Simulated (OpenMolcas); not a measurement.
# Run report: C₃H₉ClSi, energy and gradient calculation (part 1 of 2)

The run: energy and gradient calculation of C₃H₉ClSi. Method and program: MP2/def2-TZVP, RHF (OpenMolcas 26.06).

The geometry comes from this level: GFN2-xTB.

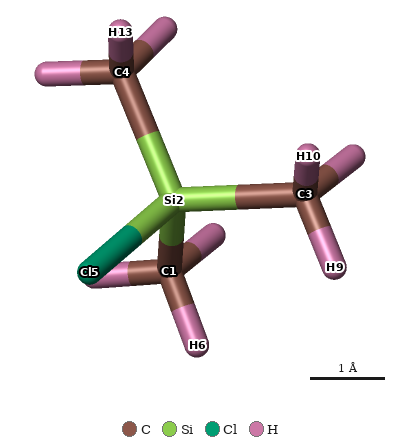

The input geometry (stick view, seen at a tilt; atoms are numbered from 1 in the order of the input).

Input file
```
&GATEWAY
BasLib = $CurrDir
Coord
14
bohr
C     -3.22931518     1.08222725     0.41917905
Si     0.22820333     0.64088172    -0.48342974
C      2.32143406     0.65014138     2.44589142
C      0.67308265    -2.39541684    -2.36423635
Cl     1.27862649     3.60922572    -2.72290637
H     -3.51606222     2.83921902     1.44206890
H     -3.88624067    -0.44795958     1.61671739
H     -4.43429904     1.13349552    -1.24213588
H      2.12588520     2.40263559     3.49737283
H      4.30313315     0.44945246     1.94842102
H      1.83993184    -0.89049564     3.71189454
H      0.18097907    -4.04388163    -1.24663343
H      2.62019976    -2.61842342    -2.97684777
H     -0.50555843    -2.41110156    -4.04537451
Basis = def2-TZVP
Group = NoSym
&SEWARD
&SCF
PrOrbitals = 0
&MBPT2
Frozen = 13
Grdt
&ALASKA
```

Command:
```bash
export MOLCAS_MEM=1860
pymolcas job.input > job.log
```

The program's output
```
--- Start Module: gateway ---

                                              &GATEWAY

                       available to each process: 1.9 GB of memory, 1 thread

 Basis Set     1 Label: C.DEF2-TZVP
 Basis set is read from library:.
 basistype.tbl is not found

 Basis Set     2 Label: SI.DEF2-TZVP
 Basis set is read from library:.
 basistype.tbl is not found

 Basis Set     3 Label: C.DEF2-TZVP
 Basis set is read from library:.
 basistype.tbl is not found

 Basis Set     4 Label: CL.DEF2-TZVP
 Basis set is read from library:.
 basistype.tbl is not found

 Basis Set     5 Label: H.DEF2-TZVP
 Basis set is read from library:.
 basistype.tbl is not found

++    Symmetry information:
      ---------------------

                    Character Table for C1

                             E
                    a        1  x, y, xy, Rz, z, xz, Ry, yz, Rx, I
--

++    Basis set information:
      ----------------------

      Basis set label: C.DEF2-TZVP.........

      Electronic valence basis set:
      ------------------
      Associated Effective Charge   6.000000 au
      Associated Actual Charge      6.000000 au
      Nuclear Model: Point charge

      Shell  nPrim  nBasis  Cartesian Spherical Contaminant
         s      11       5        X
         p       6       3        X
         d       2       2                 X
         f       1       1                 X

      Basis set label: SI.DEF2-TZVP.........

      Electronic valence basis set:
      ------------------
      Associated Effective Charge  14.000000 au
      Associated Actual Charge     14.000000 au
      Nuclear Model: Point charge

      Shell  nPrim  nBasis  Cartesian Spherical Contaminant
         s      14       5        X
         p       9       5        X
         d       3       2                 X
         f       1       1                 X

      Basis set label: C.DEF2-TZVP.........

      Electronic valence basis set:
      ------------------
      Associated Effective Charge   6.000000 au
      Associated Actual Charge      6.000000 au
      Nuclear Model: Point charge

      Shell  nPrim  nBasis  Cartesian Spherical Contaminant
         s      11       5        X
         p       6       3        X
         d       2       2                 X
         f       1       1                 X

      Basis set label: CL.DEF2-TZVP.........

      Electronic valence basis set:
      ------------------
      Associated Effective Charge  17.000000 au
      Associated Actual Charge     17.000000 au
      Nuclear Model: Point charge

      Shell  nPrim  nBasis  Cartesian Spherical Contaminant
         s      14       5        X
         p       9       5        X
         d       3       2                 X
         f       1       1                 X

      Basis set label: H.DEF2-TZVP.........

      Electronic valence basis set:
      ------------------
      Associated Effective Charge   1.000000 au
      Associated Actual Charge      1.000000 au
      Nuclear Model: Point charge

      Shell  nPrim  nBasis  Cartesian Spherical Contaminant
         s       5       3        X
         p       1       1        X
--

++    Molecular structure info:
      -------------------------

                    ************************************************
                    **** Cartesian Coordinates / bohr, angstrom ****
                    ************************************************

     Center  Label                x              y              z                     x              y              z
        1      C1              -3.229315       1.082227       0.419179             -1.708880       0.572690       0.221820
        2      SI2              0.228203       0.640882      -0.483430              0.120760       0.339140      -0.255820
        3      C3               2.321434       0.650141       2.445891              1.228450       0.344040       1.294310
        4      C4               0.673083      -2.395417      -2.364236              0.356180      -1.267600      -1.251100
        5      CL5              1.278626       3.609226      -2.722906              0.676620       1.909920      -1.440900
        6      H6              -3.516062       2.839219       1.442069             -1.860620       1.502450       0.763110
        7      H7              -3.886241      -0.447960       1.616717             -2.056510      -0.237050       0.855530
        8      H8              -4.434299       1.133496      -1.242136             -2.346530       0.599820      -0.657310
        9      H9               2.125885       2.402636       3.497373              1.124970       1.271420       1.850730
       10      H10              4.303133       0.449452       1.948421              2.277120       0.237840       1.031060
       11      H11              1.839932      -0.890496       3.711895              0.973650      -0.471230       1.964250
       12      H12              0.180979      -4.043882      -1.246633              0.095770      -2.139930      -0.659690
       13      H13              2.620200      -2.618423      -2.976848              1.386550      -1.385610      -1.575280
       14      H14             -0.505558      -2.411102      -4.045375             -0.267530      -1.275900      -2.140720

                    ***************************************
                    *    InterNuclear Distances / bohr    *
                    ***************************************

               1 C1            2 SI2           3 C3            4 C4            5 CL5           6 H6
    1 C1       0.000000
    2 SI2      3.600545        0.000000
    3 C3       5.924954        3.600364        0.000000
    4 C4       5.922003        3.599230        5.927041        0.000000
    5 CL5      6.048137        3.863898        6.046495        6.045747        0.000000
    6 H6       2.053180        4.749711        6.314751        7.709624        6.397575        0.000000
    7 H7       2.051127        4.746034        6.358347        6.358303        7.872035        3.312564
    8 H8       2.052945        4.749445        7.712011        6.308540        6.399956        3.310228
    9 H9       6.316401        4.748870        2.053068        7.713002        6.392619        6.020502
   10 H10      7.712118        4.749273        2.053018        6.314235        6.399461        8.191898
   11 H11      6.358528        4.748003        2.051383        6.367550        7.872053        6.910105
   12 H12      6.378247        4.746759        6.344300        2.051497        7.871103        8.262827
   13 H13      7.710035        4.749932        6.338681        2.053361        6.375572        9.325578
   14 H14      6.289232        4.747679        7.713600        2.053209        6.416898        8.169519

               7 H7            8 H8            9 H9           10 H10          11 H11          12 H12
    7 H7       0.000000
    8 H8       3.312765        0.000000
    9 H9       6.914363        8.192050        0.000000
   10 H10      8.245072        9.326859        3.309771        0.000000
   11 H11      6.113482        8.246510        3.312477        3.312501        0.000000
   12 H12      6.137728        6.935852        8.236859        6.884082        6.105978        0.000000
   13 H13      8.255030        8.176312        8.207979        6.041722        6.952253        3.312910
   14 H14      6.880569        5.988098        9.326821        8.199504        8.245532        3.312138

              13 H13          14 H14
   13 H13      0.000000
   14 H14      3.309848        0.000000

                    *******************************************
                    *    InterNuclear Distances / angstrom    *
                    *******************************************

               1 C1            2 SI2           3 C3            4 C4            5 CL5           6 H6
    1 C1       0.000000
    2 SI2      1.905326        0.000000
    3 C3       3.135351        1.905231        0.000000
    4 C4       3.133789        1.904631        3.136455        0.000000
    5 CL5      3.200536        2.044687        3.199667        3.199272        0.000000
    6 H6       1.086496        2.513439        3.341622        4.079757        3.385451        0.000000
    7 H7       1.085410        2.511493        3.364693        3.364669        4.165702        1.752933
    8 H8       1.086372        2.513298        4.081020        3.338336        3.386711        1.751697
    9 H9       3.342496        2.512994        1.086437        4.081545        3.382828        3.185913
   10 H10      4.081077        2.513207        1.086410        3.341349        3.386449        4.334966
   11 H11      3.364788        2.512535        1.085545        3.369562        4.165711        3.656670
   12 H12      3.375223        2.511876        3.357259        1.085605        4.165208        4.372500
   13 H13      4.079975        2.513556        3.354286        1.086592        3.373807        4.934883
   14 H14      3.328118        2.512364        4.081861        1.086511        3.395676        4.323123

               7 H7            8 H8            9 H9           10 H10          11 H11          12 H12
    7 H7       0.000000
    8 H8       1.753040        0.000000
    9 H9       3.658923        4.335046        0.000000
   10 H10      4.363104        4.935561        1.751455        0.000000
   11 H11      3.235115        4.363865        1.752887        1.752900        0.000000
   12 H12      3.247946        3.670295        4.358758        3.642899        3.231144        0.000000
   13 H13      4.368374        4.326718        4.343475        3.197141        3.678974        1.753116
   14 H14      3.641040        3.168765        4.935541        4.338991        4.363347        1.752708

              13 H13          14 H14
   13 H13      0.000000
   14 H14      1.751496        0.000000

                    **************************************
                    *    Valence Bond Angles / degree    *
                    **************************************
                          Atom centers                 Phi
                      6 H6       1 C1       7 H7       107.63
                      6 H6       1 C1       8 H8       107.45
                      7 H7       1 C1       8 H8       107.64
                      9 H9       3 C3      10 H10      107.43
                      9 H9       3 C3      11 H11      107.62
                     10 H10      3 C3      11 H11      107.62
                     12 H12      4 C4      13 H13      107.62
                     12 H12      4 C4      14 H14      107.59
                     13 H13      4 C4      14 H14      107.41
--

            Nuclear Potential Energy            298.08316977 au

--- Stop Module: gateway /rc=_RC_ALL_IS_WELL_ ---

--- Start Module: seward ---

                                              &SEWARD

                       available to each process: 1.9 GB of memory, 1 thread

               SEWARD will generate:
                  Multipole Moment integrals up to order  2
                  Kinetic Energy integrals
                  Nuclear Attraction integrals (point charge)
                  One-Electron Hamiltonian integrals
                  Velocity integrals
                  Orbital angular momentum around (  0.4351   1.2273  -0.9258 )
                  Velocity quadrupole around (  0.4351   1.2273  -0.9258 )
                  Two-Electron Repulsion integrals

                   Integrals are discarded if absolute value <: 1.00E-14
                   Integral cutoff threshold is set to       <: 1.00E-16

            Nuclear Potential Energy            298.08316977 au

      Basis set specifications :
      Symmetry species         a
      Basis functions          221

--- Stop Module: seward /rc=_RC_ALL_IS_WELL_ ---
--- Module seward spent 50 seconds ---

--- Start Module: scf ---

                                                &SCF

                       available to each process: 1.9 GB of memory, 1 thread

++    Input section:
      --------------

      Header of the integral files:

      Cartesian coordinates in angstrom:
      -----------------------------------------------------
      No.  Label        X            Y            Z
      -----------------------------------------------------
       1   C1        -1.70888000   0.57269000   0.22182000
       2   SI2        0.12076000   0.33914000  -0.25582000
       3   C3         1.22845000   0.34404000   1.29431000
       4   C4         0.35618000  -1.26760000  -1.25110000
       5   CL5        0.67662000   1.90992000  -1.44090000
       6   H6        -1.86062000   1.50245000   0.76311000
       7   H7        -2.05651000  -0.23705000   0.85553000
       8   H8        -2.34653000   0.59982000  -0.65731000
       9   H9         1.12497000   1.27142000   1.85073000
      10   H10        2.27712000   0.23784000   1.03106000
      11   H11        0.97365000  -0.47123000   1.96425000
      12   H12        0.09577000  -2.13993000  -0.65969000
      13   H13        1.38655000  -1.38561000  -1.57528000
      14   H14       -0.26753000  -1.27590000  -2.14072000
      -----------------------------------------------------
      Nuclear repulsion energy =  298.08316977
--

++    Orbital specifications:
      -----------------------

      Symmetry species               1
                                     a
      Frozen orbitals                0
      Occupied orbitals             29
      Secondary orbitals           192
      Deleted orbitals               0
      Total number of orbitals     221
      Number of basis functions    221
--

      Molecular charge                           0.000

++    Optimization specifications:
      ----------------------------

      SCF Algorithm: Conventional
      Minimized density differences are used
      Number of density matrices in core                 5
      Maximum number of NDDO SCF iterations            400
      Maximum number of HF SCF iterations              400
      Threshold for SCF energy change             1.00E-09
      Threshold for density matrix                1.00E-04
      Threshold for Fock matrix                   1.50E-04
      Threshold for linear dependence             1.00E-09
      Threshold at which DIIS is turned on        1.50E-01
      Maximum depth in the DIIS procedure                5
      Maximum depth in the BFGS Hessian update          30
      Threshold at which QNR/C2DIIS is turned on  7.50E-02
      Threshold for Norm(delta) (QNR/C2DIIS)      1.00E-03
      All orbitals punched on: SCFORB
--

      Input vectors read from INPORB
      Orbital file label: *Guess orbitals

++ Convergence information
                                   SCF        iterations: Energy and convergence statistics

Iter     Tot. SCF        One-elec.       Two-elec.     Energy      Max Dij or  Max Fij      DNorm      TNorm      AccCon     Time
         Energy          Energy          Energy        Change      Delta Norm                                                in Sec.
   1  -866.955454802 -1782.330005399   617.291380831   0.00E+00    1.87E-01*   1.51E-01*    7.83E+00   3.16E+02   None         6.
   2  -867.386791267 -1791.049270519   625.579309486  -4.31E-01*   7.61E-02*   4.25E-02*    1.50E+00   3.19E+02   EDIIS        6.
   3  -867.429020781 -1788.119340217   622.607149669  -4.22E-02*   2.20E-02*   1.47E-02*    6.21E-01   3.18E+02   c2DIIS       6.
   4  -867.438984991 -1789.286472565   623.764317807  -9.96E-03*   1.58E-02*   4.18E-03*    9.92E-02   3.18E+02   QNRc2DIIS    6.
   5  -867.439554050 -1789.173647236   623.650923420  -5.69E-04*   8.79E-03*   1.38E-03*    2.28E-02   3.18E+02   QNRc2DIIS    6.
   6  -867.439648387 -1789.241673888   623.718855734  -9.43E-05*   1.01E-03*   3.52E-04*    4.36E-03   3.18E+02   QNRc2DIIS    6.
   7  -867.439651507 -1789.229340368   623.706519094  -3.12E-06*   3.57E-04    5.18E-05     1.14E-03   3.18E+02   QNRc2DIIS    6.
   8  -867.439651683 -1789.229211252   623.706389802  -1.76E-07*   4.77E-05    6.45E-06     3.99E-04   3.18E+02   QNRc2DIIS    6.
   9  -867.439651686 -1789.229594245   623.706772793  -2.66E-09*   1.06E-05    1.73E-06     1.09E-04   3.18E+02   QNRc2DIIS    6.
  10  -867.439651686 -1789.229469771   623.706648318  -1.96E-10    2.60E-06    5.99E-07     3.66E-05   3.18E+02   QNRc2DIIS    6.

       Convergence after  10 Iterations
--
```

The OpenMolcas run behind this (14 atoms in its input) needed 11 min on one thread of Arm Neoverse V1. The host was shared with other jobs.
